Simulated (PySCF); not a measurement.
**Si2PNH8: NMR shielding calculation**

System: Si2PNH8.
Method: GIAO PBE0/pcSseg-1 NMR shielding, non-relativistic, gas phase (PySCF 2.14.0).

The geometry comes from this level: GFN2-xTB. Figures and captions count atoms from 1; the log counts them from 0 in places.

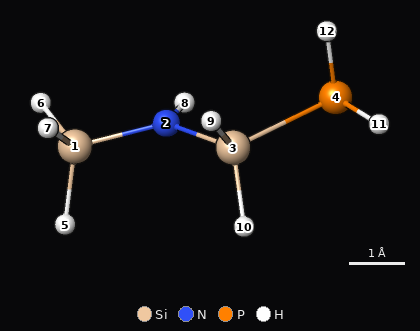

The input geometry (ball-and-stick view, seen at a tilt; atoms are numbered from 1 in the order of the input).

The input
```
{"job": {"kind": "nmr", "xc": "PBE0", "basis": "pcSseg-1", "pop": false}, "charge": 0, "multiplicity": 1}
Si    -2.215594     0.197295     0.262099
N     -0.531811     0.530165     0.010852
Si     0.745856    -0.604779    -0.223622
P      2.580799     0.647100    -0.512550
H     -2.821613    -0.355558    -0.952374
H     -2.817684     1.481896     0.613760
H     -2.299282    -0.779542     1.344496
H     -0.309491     1.486363    -0.216706
H      0.790095    -1.489862     0.945250
H      0.560969    -1.422501    -1.430715
H      3.421789    -0.432120    -0.695835
H      2.897165     0.740858     0.829319
```

The first line tells a small driver script what to run in PySCF; the rest is the geometry in Å.

Run on 1 CPU thread, shared host.

Launch command:
```bash
OMP_NUM_THREADS=1 python <driver script> task.json out
```

The program's output
```
coarse grid: 10896 points
cycle   1  E = -979.3850742337  dE =  7.261e-02  |g| = 4.361e-01  |ddm| = 3.038e+00
cycle   2  E = -979.3390681069  dE =  4.601e-02  |g| = 6.274e-01  |ddm| = 9.441e-01
cycle   3  E = -979.4247960570  dE = -8.573e-02  |g| = 5.014e-02  |ddm| = 6.240e-01
cycle   4  E = -979.4253818984  dE = -5.858e-04  |g| = 1.498e-02  |ddm| = 7.789e-02
cycle   5  E = -979.4254384528  dE = -5.655e-05  |g| = 3.347e-03  |ddm| = 2.547e-02
cycle   6  E = -979.4254413558  dE = -2.903e-06  |g| = 6.668e-04  |ddm| = 5.767e-03
final grid: 89752 points
cycle   7  E = -979.4447099174  dE = -1.105e-05  |g| = 4.926e-03  |ddm| = 1.580e-02
cycle   8  E = -979.4447032972  dE =  6.620e-06  |g| = 7.428e-03  |ddm| = 1.031e-02
cycle   9  E = -979.4447149456  dE = -1.165e-05  |g| = 3.313e-04  |ddm| = 6.213e-03
cycle  10  E = -979.4447149660  dE = -2.036e-08  |g| = 8.216e-05  |ddm| = 4.955e-04
cycle  11  E = -979.4447149677  dE = -1.676e-09  |g| = 1.826e-05  |ddm| = 1.359e-04
cycle  12  E = -979.4447149678  dE = -9.481e-11  |g| = 3.120e-06  |ddm| = 2.887e-05
```

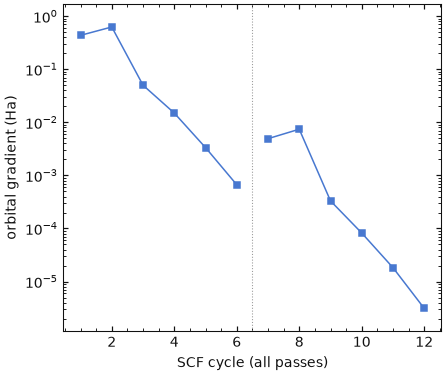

Convergence of the self-consistent field: orbital gradient against the SCF cycle. The dotted line marks the change from a coarse to the final integration grid. The first 6 cycles use a coarse grid, the final grid takes over at cycle 7, and the field converges after 12 cycles in all.

```
converged SCF energy = -979.4447149678

GIAO shielding tensors (ppm)
atom      isotropic    diamagn.    paramagn.     s11        s22        s33       span
  0 Si     404.543     879.433    -474.890    358.535    388.084    467.009    108.475
  1 N      268.396     325.343     -56.947    237.448    273.302    294.436     56.988
  2 Si     383.495     880.678    -497.183    345.479    357.766    447.241    101.763
  3 P      618.236     967.798    -349.562    554.353    620.731    679.625    125.272
  4 H       26.926      28.839      -1.913     23.112     25.166     32.500      9.387
  5 H       26.991      28.745      -1.755     23.341     25.304     32.326      8.985
  6 H       27.015      29.328      -2.313     23.450     25.605     31.988      8.538
  7 H       32.226      33.834      -1.607     22.186     31.342     43.152     20.966
  8 H       26.317      30.383      -4.066     22.609     25.179     31.163      8.554
  9 H       26.635      29.932      -3.296     22.680     25.300     31.926      9.246
 10 H       30.741      29.688       1.053     25.580     26.882     39.763     14.183
 11 H       30.385      30.542      -0.158     25.201     27.397     38.555     13.354
```

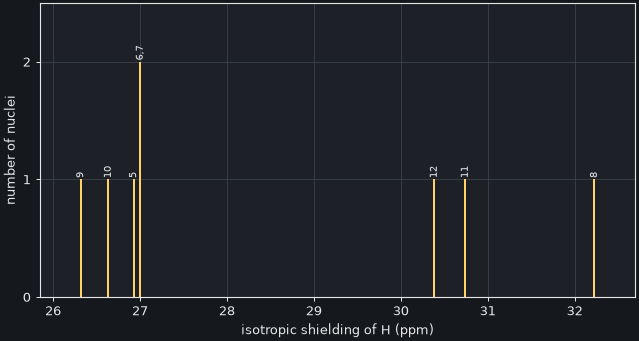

Isotropic shieldings of the hydrogen nuclei in this fixed geometry, labelled by atom number; shielding grows to the right, so chemical shift grows to the left. The least shielded is H9 (26.3 ppm), the most shielded H8 (32.2 ppm).

Summary

| quantity | value |
| --- | --- |
| outcome | converged |
| total energy | −979.444715 hartree |
| HOMO | −7.43 eV |
| LUMO | −0.12 eV |
| dipole moment | 0.45 D |
| isotropic shielding, Si | 383.5 to 404.5 ppm |
| isotropic shielding, N | 268.4 ppm |
| isotropic shielding, P | 618.2 ppm |
| isotropic shielding, H | 26.3 to 32.2 ppm |
| wall time | 8.5 s |
| peak memory | 0.65 GiB |

Hardware used: one thread of Arm Neoverse V1. The machine was shared with other jobs.
